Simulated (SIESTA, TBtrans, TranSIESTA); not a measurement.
**Transport through Nb chain with one bond drawn out by 2.0 Å**

How does Nb chain with one bond drawn out by 2.0 Å carry current as the voltage rises? The current runs along the third cell vector; the first and last atoms are layers of the leads.

Main program and level: SIESTA 5.4.2, TranSIESTA 5.4.2 and TBtrans 5.4.2; PBEsol, numerical atomic orbitals (SZP), PseudoDojo norm-conserving files converted to PSML; Green functions with half-infinite leads, in the first sound run; inputs show where later runs differ.

## (1) Set-up

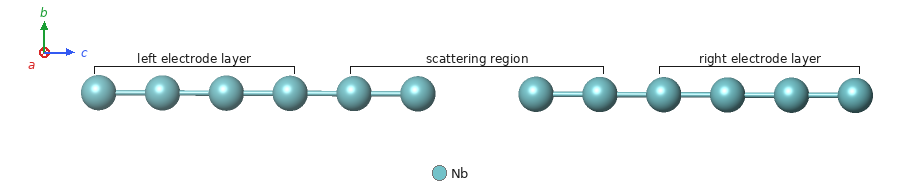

The cell as given, from the side, with the c axis across the page (niobium teal).

The cell holds 12 atoms: 12 Nb. Its edges and angles: a = 9.000 Å, b = 9.000 Å, c = 30.200 Å, α = 90.0°, β = 90.0°, γ = 90.0°. Regions: left electrode layer, 4 atoms (4 Nb); scattering region, 4 atoms (4 Nb); right electrode layer, 4 atoms (4 Nb). Vacuum lies along a and b. The structure's axis is c.

As a file:

```xyz
12
Lattice="9.0000 0.0000 0.0000 0.0000 9.0000 0.0000 0.0000 0.0000 30.2000" Properties=species:S:1:pos:R:3
Nb    4.5000    4.5000    1.1750
Nb    4.5000    4.5000    3.5250
Nb    4.5000    4.5000    5.8750
Nb    4.5000    4.5000    8.2250
Nb    4.5000    4.5000   10.5750
Nb    4.5000    4.5000   12.9250
Nb    4.5000    4.5000   17.2750
Nb    4.5000    4.5000   19.6250
Nb    4.5000    4.5000   21.9750
Nb    4.5000    4.5000   24.3250
Nb    4.5000    4.5000   26.6750
Nb    4.5000    4.5000   29.0250
```

## (2) The electrode

The half-infinite leads enter through self-energies, which come from the Hamiltonian of one bulk principal layer. This run also gives the lead's Fermi level, to which the junction is matched.

Contents of ELEC.fdf:

```
SystemLabel ELEC
NumberOfAtoms 4
NumberOfSpecies 1
%block ChemicalSpeciesLabel
  1 41 Nb
%endblock ChemicalSpeciesLabel
LatticeConstant 1.0 Ang
%block LatticeVectors
  9.000000 0.000000 0.000000
  0.000000 9.000000 0.000000
  0.000000 0.000000 9.400000
%endblock LatticeVectors
AtomicCoordinatesFormat Ang
%block AtomicCoordinatesAndAtomicSpecies
  4.500000 4.500000 1.175000 1
  4.500000 4.500000 3.525000 1
  4.500000 4.500000 5.875000 1
  4.500000 4.500000 8.225000 1
%endblock AtomicCoordinatesAndAtomicSpecies
XC.Functional GGA
XC.Authors PBEsol
PAO.BasisSize SZP
PAO.EnergyShift 0.01 Ry
PAO.SplitNorm 0.15
Mesh.Cutoff 300 Ry
ElectronicTemperature 300 K
Spin non-polarized
MaxSCFIterations 200
SCF.MustConverge true
SCF.DM.Tolerance 0.0001
SCF.H.Tolerance 0.001 eV
SCF.Mixer.Method Pulay
SCF.Mixer.Weight 0.1
SCF.Mixer.History 10
WriteMullikenPop 1
%block kgrid.MonkhorstPack
  1 0 0 0.0
  0 1 0 0.0
  0 0 32 0.0
%endblock kgrid.MonkhorstPack
Diag.ParallelOverK true
TS.HS.Save true
TS.DE.Save true
```

Command:

```console
OMP_NUM_THREADS=1 mpirun -n 4 siesta ELEC.fdf > main.lead.out
```

Output:

```text
[set-up: chosen lines alone; mixer, timer, moment and ruler lines and repeats of a warning are left out throughout]
                           *  WELCOME TO SIESTA  *
reinit: Reading from file ELEC.fdf
reinit: System Label: ELEC
Semicore shell(s) with  8 electrons included in the valence for Nb
%block PAO.Basis                 # Define Basis set
# WARNING: This information might be incomplete!
Nb                    5                    # Species label, number of l-shells
 n=4   0   1                         # n, l, Nzeta
   3.051
   1.000
 n=5   0   1                         # n, l, Nzeta
   7.906
   1.000
 n=4   1   1                         # n, l, Nzeta
   3.504
   1.000
 n=5   1   1                         # n, l, Nzeta
   7.906
   1.000
 n=4   2   1                         # n, l, Nzeta
   6.130
   1.000
%endblock PAO.Basis
siesta: System type = chain
initatomlists: Number of atoms, orbitals, and projectors:      4    52    72
redata: Spin configuration                          = none
redata: Mesh Cutoff                                 =   300.0000 Ry
redata: Max. number of SCF Iter                     =      200
Total number of electrons:    52.000000
siesta: k-grid: Number of k-points = 17
Attempting to read DM from file... Failed...
InitMesh: MESH = 96 x 96 x 100 = 921600
InitMesh: Mesh cutoff (required, used) =   300.000   312.785 Ry
[...]
iscf     Eharris(eV)        E_KS(eV)     FreeEng(eV)     dDmax    Ef(eV) dHmax(eV)
   scf:    1    -6738.610109    -6748.804381    -6748.835679  0.538848 -2.003263  5.995877
   scf:    2    -6750.280251    -6749.560638    -6749.589035  0.036841 -2.319010  4.828967
   scf:    3    -6751.788551    -6750.898688    -6750.922314  0.135506 -3.580216  0.450339
   scf:    4    -6750.841518    -6750.894216    -6750.919192  0.053907 -3.947534  0.951969
   scf:    5    -6750.961674    -6750.935153    -6750.960217  0.022689 -3.707981  0.249413
   scf:    6    -6750.921438    -6750.929690    -6750.955385  0.013474 -3.753203  0.412944
   scf:    7    -6750.943287    -6750.938833    -6750.964432  0.013794 -3.605398  0.006801
   scf:    8    -6750.938774    -6750.938804    -6750.964436  0.000256 -3.607761  0.002212
   scf:    9    -6750.938910    -6750.938884    -6750.964332  0.001337 -3.595025  0.041306
   scf:   10    -6750.938647    -6750.938794    -6750.964436  0.001464 -3.606850  0.001198
mix: Pulay -- inversion failed, > SVD [rank/size] 4 / 9
   scf:   11    -6750.938806    -6750.938800    -6750.964436  0.000049 -3.606453  0.000274
SCF Convergence by DM+H criterion
max |DM_out - DM_in|         :     0.0000485464
max |H_out - H_in|      (eV) :     0.0002740208
SCF cycle converged after 11 iterations
[...]
siesta: E_KS(eV) =            -6750.9388
[...]
Max    0.000000    constrained
[...]
siesta: Final energy (eV):
siesta:  Band Struct. =   -1395.344293
siesta:       Kinetic =    1998.758018
siesta:       Hartree =    4775.332026
siesta:         Edftu =       0.000000
siesta:       Eso     =       0.000000
siesta:    Ext. field =       0.000000
siesta:         Exch. =   -1300.718280
siesta:         Corr. =    -102.268424
siesta:     Bulk bias =       0.000000
siesta:   Exch.-corr. =   -1402.986703
siesta:  Ion-electron =  -11884.497439
siesta:       Ion-ion =    -237.544702
siesta:       Ekinion =       0.000000
siesta: D3 dispersion =       0.000000
siesta:         Total =   -6750.938800
siesta:         Fermi =      -3.606453
[...]
WARNING: BASIS_ENTHALPY and BASIS_HARRIS_ENTHALPY files are deprecated. They will be removed in future releases.
[...]
Mulliken Atomic Populations:
Atom #   charge [q] valence [e]  Species
     1     0.000000   13.000000  Nb
     2     0.000000   13.000000  Nb
     3    -0.000000   13.000000  Nb
     4    -0.000000   13.000000  Nb
--------------------
 Total     0.000000
[...]
Job completed
Job completed
```

Elapsed: 5 s, on 4 MPI ranks of Arm Neoverse V1, shared host; peak memory 0.77 GiB.

This step gave:

| Item | Value |
| --- | --- |
| free energy | -6750.9644 eV |
| Fermi energy | -3.606 eV |
| orbitals | 52 |
| largest coupling past the next principal layer | 0 eV |

SIESTA lists orbital radii in bohr. The longest on the lead's atoms, 7.91 bohr, is 4.18 Å, so two such orbitals overlap up to 8.37 Å; the nearest atoms of layers two apart are 11.75 Å apart. The projectors of the pseudopotentials let the Hamiltonian reach a little farther than the overlap.

The open system couples each principal layer to its neighbours alone. The stored Hamiltonian has no element past the next layer.

## (3) Self-consistent junction, 0 V, case first run

This step: PBEsol, numerical atomic orbitals (SZP), PseudoDojo norm-conserving files converted to PSML; open system by non-equilibrium Green functions (TranSIESTA 5.4.2).

Now the junction itself. A periodic cycle gives a start, then the density is found from Green functions with open boundaries, summed on a complex contour that starts below the deepest valence shell.

Contents of DEV.fdf:

```
SystemLabel DEV
NumberOfAtoms 12
NumberOfSpecies 1
%block ChemicalSpeciesLabel
  1 41 Nb
%endblock ChemicalSpeciesLabel
LatticeConstant 1.0 Ang
%block LatticeVectors
  9.000000 0.000000 0.000000
  0.000000 9.000000 0.000000
  0.000000 0.000000 30.200000
%endblock LatticeVectors
AtomicCoordinatesFormat Ang
%block AtomicCoordinatesAndAtomicSpecies
  4.500000 4.500000 1.175000 1
  4.500000 4.500000 3.525000 1
  4.500000 4.500000 5.875000 1
  4.500000 4.500000 8.225000 1
  4.500000 4.500000 10.575000 1
  4.500000 4.500000 12.925000 1
  4.500000 4.500000 17.275000 1
  4.500000 4.500000 19.625000 1
  4.500000 4.500000 21.975000 1
  4.500000 4.500000 24.325000 1
  4.500000 4.500000 26.675000 1
  4.500000 4.500000 29.025000 1
%endblock AtomicCoordinatesAndAtomicSpecies
XC.Functional GGA
XC.Authors PBEsol
PAO.BasisSize SZP
PAO.EnergyShift 0.01 Ry
PAO.SplitNorm 0.15
Mesh.Cutoff 300 Ry
ElectronicTemperature 300 K
Spin non-polarized
MaxSCFIterations 200
SCF.MustConverge true
SCF.DM.Tolerance 0.002
SCF.H.Tolerance 0.03 eV
TS.SCF.DM.Tolerance 0.0001
TS.SCF.H.Tolerance 2.205e-04 Ry
SCF.Mixer.Method Pulay
SCF.Mixer.Weight 0.1
SCF.Mixer.History 10
WriteMullikenPop 1
%block kgrid.MonkhorstPack
  1 0 0 0.0
  0 1 0 0.0
  0 0 5 0.0
%endblock kgrid.MonkhorstPack
%block TS.Elecs
  Left
  Right
%endblock TS.Elecs
%block TS.Elec.Left
  HS ELEC.TSHS
  DM-init bulk
  chemical-potential Left
  semi-inf-direction -A3
  electrode-position 1
  bulk true
  Eta 0.0001 eV
  Out-of-core true
  tbt.Out-of-core false
%endblock TS.Elec.Left
%block TS.Elec.Right
  HS ELEC.TSHS
  DM-init bulk
  chemical-potential Right
  semi-inf-direction +A3
  electrode-position end -1
  bulk true
  Eta 0.0001 eV
  Out-of-core true
  tbt.Out-of-core false
%endblock TS.Elec.Right
%block TS.ChemPots
  Left
  Right
%endblock TS.ChemPots
%block TS.ChemPot.Left
  mu V/2
  contour.eq
    begin
      C-Left
      T-Left
    end
%endblock TS.ChemPot.Left
%block TS.Contour.C-Left
  part circle
  from -80.0 eV + V/2 to -10 kT + V/2
  points 40
  method g-legendre
%endblock TS.Contour.C-Left
%block TS.Contour.T-Left
  part tail
  from prev to inf
  points 10
  method g-fermi
%endblock TS.Contour.T-Left
%block TS.ChemPot.Right
  mu -V/2
  contour.eq
    begin
      C-Right
      T-Right
    end
%endblock TS.ChemPot.Right
%block TS.Contour.C-Right
  part circle
  from -80.0 eV - V/2 to -10 kT - V/2
  points 40
  method g-legendre
%endblock TS.Contour.C-Right
%block TS.Contour.T-Right
  part tail
  from prev to inf
  points 10
  method g-fermi
%endblock TS.Contour.T-Right
TS.Elecs.Neglect.Principal true
TS.Contours.Eq.Pole 2.5 eV
%block TS.Contours.nEq
  neq
%endblock TS.Contours.nEq
%block TS.Contour.nEq.neq
  part line
  from -|V|/2 - 5 kT to |V|/2 + 5 kT
  delta 0.02 eV
  method mid-rule
%endblock TS.Contour.nEq.neq
SaveElectrostaticPotential true
DM.UseSaveDM true
SolutionMethod transiesta
TS.Voltage 0 eV
TS.SCF.dQ.Converge false
TS.Contours.nEq.Eta 0.005 eV
```

Command:

```console
OMP_NUM_THREADS=1 mpirun -n 4 siesta DEV.fdf > main.scf0.out
```

Output:

```text
[set-up: chosen lines alone; mixer, timer, moment and ruler lines and repeats of a warning are left out throughout]
                           *  WELCOME TO SIESTA  *
reinit: Reading from file DEV.fdf
reinit: System Label: DEV
Semicore shell(s) with  8 electrons included in the valence for Nb
# WARNING: This information might be incomplete!
siesta: System type = chain
initatomlists: Number of atoms, orbitals, and projectors:     12   156   216
redata: Spin configuration                          = none
redata: Mesh Cutoff                                 =   300.0000 Ry
redata: Max. number of SCF Iter                     =      200
Total number of electrons:   156.000000
siesta: k-grid: Number of k-points = 3
ts: Voltage                                         =    0.0000 Volts
ts: Electronic temperature                          =  300.000000 K
ts: Solution method                                 =    BTD
ts:           >> Electrodes <<
ts: >> Left
ts:   Semi-infinite direction for electrode         = negative wrt. E3
ts:   Chemical shift                                =    0.000000 eV
ts:   Electronic temperature                        =  300.000000 K
ts:   Bulk H, S in electrode region                 =    T
ts: >> Right
ts:   Semi-infinite direction for electrode         = positive wrt. E3
ts:   Chemical shift                                =    0.000000 eV
ts:   Electronic temperature                        =  300.000000 K
ts:   Bulk H, S in electrode region                 =    T
ts:            >> Residual contour <<
ts:    Number of poles                              =   16
ts:          >> Equilibrium contour <<
 Left principal cell is perfect!
 Right principal cell is perfect!
Attempting to read DM, EDM from TSDE file... Failed...
Attempting to read DM from file... Failed...
transiesta: Initialization run using siesta
InitMesh: MESH = 96 x 96 x 320 = 2949120
InitMesh: Mesh cutoff (required, used) =   300.000   310.305 Ry
[...]
iscf     Eharris(eV)        E_KS(eV)     FreeEng(eV)     dDmax    Ef(eV) dHmax(eV)
   scf:    1   -20138.083284   -20217.832511   -20217.881799  0.758833 -1.949848 34.487683
   scf:    2   -18560.691795   -19752.226275   -19752.247263  1.396260 -2.981233121.204242
   scf:    3   -19984.519417   -20217.553647   -20217.675611  1.325449 -2.250078 31.171669
   scf:    4   -20219.655866   -20219.146804   -20219.254364  0.061652 -2.310808 32.670777
   scf:    5   -20192.346486   -20232.857313   -20232.973193  0.529848 -2.922189 10.476903
   scf:    6   -20162.006766   -20215.285802   -20215.401955  0.553165 -3.749174 33.546818
   scf:    7   -20235.259657   -20225.730364   -20225.844449  0.065455 -3.740163 28.010032
   scf:    8   -20251.835022   -20250.284149   -20250.393552  0.274776 -3.744529  1.697526
   scf:    9   -20249.757152   -20250.238142   -20250.346329  0.034780 -3.725368  2.653408
   scf:   10   -20236.743128   -20245.443842   -20245.549901  0.127827 -3.622421 13.404236
   scf:   11   -20251.580682   -20249.038560   -20249.141443  0.062229 -3.659776  7.479872
   scf:   12   -20250.754266   -20250.033818   -20250.135403  0.025425 -3.676852  4.822439
   scf:   13   -20250.539330   -20250.597085   -20250.696564  0.045302 -3.710927  0.995586
   scf:   14   -20250.650212   -20250.628443   -20250.727638  0.008957 -3.710868  0.872093
   scf:   15   -20250.585126   -20250.643045   -20250.742930  0.018197 -3.684373  0.753427
   scf:   16   -20250.678102   -20250.663535   -20250.762963  0.005077 -3.685130  0.411114
   scf:   17   -20250.672233   -20250.679586   -20250.778725  0.011790 -3.673955  0.227394
   scf:   18   -20250.679656   -20250.680569   -20250.779675  0.004611 -3.674129  0.134995
   scf:   19   -20250.681045   -20250.681136   -20250.780286  0.003297 -3.675336  0.033208
   scf:   20   -20250.681222   -20250.681193   -20250.780311  0.000440 -3.674675  0.024140
SCF Convergence by DM+H criterion
max |DM_out - DM_in|         :     0.0004397892
max |H_out - H_in|      (eV) :     0.0241404506
SCF cycle converged after 20 iterations
[...]
*  WELCOME TO TRANSIESTA  *
[...]
transiesta: Initializing bulk DM in electrodes.
[...]
transiesta: Charge distribution, target =    156.00000
Total charge                  [Q]  :    155.98022
Device                        [D]  :     51.20096
Left                          [E1] :    51.13080
Left                 / device [C1] :     0.82426
Right                         [E2] :    51.13080
Right                / device [C2] :     0.82421
Other                         [O]  :      0.86920
Excess charge                [dQ]  : -1.97752E-02
ts-q:         D        E1        C1        E2        C2         dQ
ts-q:    51.177    51.131     0.946    51.131     0.943  0.197E+00
[...]
iscf     Eharris(eV)        E_KS(eV)     FreeEng(eV)     dDmax    Ef(eV) dHmax(eV)
ts-scf:    1   -25920.069338   -25913.223794   -25913.223794  0.074188 -3.674675  1.220619
ts-q:    50.290    51.131     0.835    51.131     0.845 -0.898E+00
[... further lines left out ...]
ts-q:    51.100    51.131     0.897    51.131     0.896  0.235E-01
ts-scf:    5   -25909.998963   -25909.995678   -25909.995678  0.029762 -3.674675  0.121674
ts-q:    51.080    51.131     0.884    51.131     0.885 -0.206E-01
ts-scf:    6   -25908.502720   -25909.257585   -25909.257585  0.013758 -3.674675  0.300431
ts-q:    51.098    51.131     0.895    51.131     0.890  0.133E-01
ts-scf:    7   -25910.899346   -25910.081945   -25910.081945  0.013659 -3.674675  0.429469
ts-q:    51.110    51.131     0.895    51.131     0.895  0.314E-01
ts-scf:    8   -25910.904458   -25910.497070   -25910.497070  0.012882 -3.674675  0.086495
ts-q:    51.096    51.131     0.869    51.131     0.873 -0.311E-01
ts-scf:    9   -25907.279882   -25908.902651   -25908.902651  0.010160 -3.674675  0.411295
ts-q:    51.101    51.131     0.887    51.131     0.888  0.756E-02
ts-scf:   10   -25910.998309   -25909.949728   -25909.949728  0.007889 -3.674675  0.100736
ts-q:    51.095    51.131     0.882    51.131     0.883 -0.994E-02
ts-scf:   11   -25909.145814   -25909.550076   -25909.550076  0.003301 -3.674675  0.206168
ts-q:    51.106    51.131     0.894    51.131     0.894  0.252E-01
ts-scf:   12   -25911.031598   -25910.289173   -25910.289173  0.005795 -3.674675  0.027246
ts-q:    51.104    51.131     0.893    51.131     0.893  0.206E-01
ts-scf:   13   -25910.140814   -25910.215427   -25910.215427  0.000794 -3.674675  0.001189
ts-q:    51.105    51.131     0.893    51.131     0.893  0.219E-01
ts-scf:   14   -25910.271049   -25910.243129   -25910.243129  0.000306 -3.674675  0.008271
ts-q:    51.104    51.131     0.893    51.131     0.893  0.206E-01
ts-scf:   15   -25910.195936   -25910.219654   -25910.219654  0.000287 -3.674675  0.000917
ts-q:    51.104    51.131     0.893    51.131     0.893  0.206E-01
ts-scf:   16   -25910.223006   -25910.221327   -25910.221327  0.000017 -3.674675  0.000602
SCF Convergence by DM+H criterion
max |DM_out - DM_in|         :     0.0000172650
max |H_out - H_in|      (eV) :     0.0006022871
     Q(TS) - Q(dev)          :     0.0206003530
SCF cycle converged after 16 iterations
[...]
siesta: E_KS(eV) =           -20254.1061
[...]
Max    2.293285    constrained
[...]
Max    2.293285    constrained
[...]
transiesta: Charge distribution, target =    156.00000
Total charge                  [Q]  :    156.02060
Device                        [D]  :     51.10411
Left                          [E1] :    51.13080
Left                 / device [C1] :     0.89284
Right                         [E2] :    51.13080
Right                / device [C2] :     0.89285
Other                         [O]  :      0.86920
Excess charge                [dQ]  :  2.06004E-02
[...]
siesta: Final energy (eV):
siesta:  Band Struct. =   -4204.790064
siesta:       Kinetic =    5981.080095
siesta:       Hartree =   14233.173308
siesta:         Edftu =       0.000000
siesta:       Eso     =       0.000000
siesta:    Ext. field =       0.000000
siesta:         Exch. =   -3897.827245
siesta:         Corr. =    -305.972281
siesta:     Bulk bias =       0.000000
siesta:   Exch.-corr. =   -4203.799526
siesta:  Ion-electron =  -35478.136093
siesta:       Ion-ion =    -786.423884
siesta:       Ekinion =       0.000000
siesta: D3 dispersion =       0.000000
siesta:         Total =  -20254.106100
ts:         E-dN  =       0.000000
ts:     Band Stru =   -1402.695294
ts:       Kinetic =    1994.275953
ts:      Ion-elec =  -37147.447178
ts:         Total =  -25910.221327
siesta:         Fermi =      -3.674675
siesta: Atomic forces (eV/Ang):
siesta:      1    0.000000   -0.000000    0.004900
siesta:      2    0.000000   -0.000000    0.012963
siesta:      3   -0.000000    0.000000    0.218330
siesta:      4   -0.000000   -0.000000    0.102893
siesta:      5    0.000000   -0.000000    2.293285
siesta:      6    0.000000    0.000000   -2.243217
siesta:      7   -0.000000    0.000000    2.243182
siesta:      8   -0.000000   -0.000000   -2.293246
siesta:      9    0.000000    0.000000   -0.102903
siesta:     10    0.000000    0.000000   -0.218337
siesta:     11    0.000000    0.000000   -0.012956
siesta:     12   -0.000000   -0.000000   -0.004893
siesta: ----------------------------------------
siesta:    Tot    0.000000   -0.000000    0.000000
[...]
WARNING: BASIS_ENTHALPY and BASIS_HARRIS_ENTHALPY files are deprecated. They will be removed in future releases.
[...]
Mulliken Atomic Populations:
Atom #   charge [q] valence [e]  Species
     1     0.000000   13.000000  Nb
     2    -0.000007   13.000007  Nb
     3    -0.008619   13.008619  Nb
     4    -0.003195   13.003195  Nb
     5    -0.084885   13.084885  Nb
     6     0.086410   12.913590  Nb
     7     0.086413   12.913587  Nb
     8    -0.084894   13.084894  Nb
     9    -0.003198   13.003198  Nb
    10    -0.008619   13.008619  Nb
    11    -0.000007   13.000007  Nb
    12    -0.000000   13.000000  Nb
--------------------
 Total    -0.020600
[...]
dhscf: Vacuum level (max, mean) =   -0.035580   -0.090598 eV
[...]
Job completed
Job completed
```

Elapsed: 34 s, on 4 MPI ranks; peak memory 1.1 GiB.

Numbers from this step:

```yaml
orbitals: 156
excess_charge_of_the_open_region: 0.0206 e
```

The open region is not held to a fixed charge; it ends 0.021 electron over neutrality, which is small. The largest force on an atom between the electrode layers and over 3 Å from them is 2.2 eV/Å, so this geometry lies well off its minimum at this level.

[end of part 1 of 4]

[Logs are printed without paths, hosts, clocks, repeated set-up lines and the standing remarks that a program may print on its own settings, such as how far it seeks lower states.]

[Hosts, paths, dates, database ids (printed as entryN), source tags and the programs' standing remarks are cut or masked in the printed files.]

[The hand estimate by Mott's formula is printed only where it lies within 25 % of the full integral.]
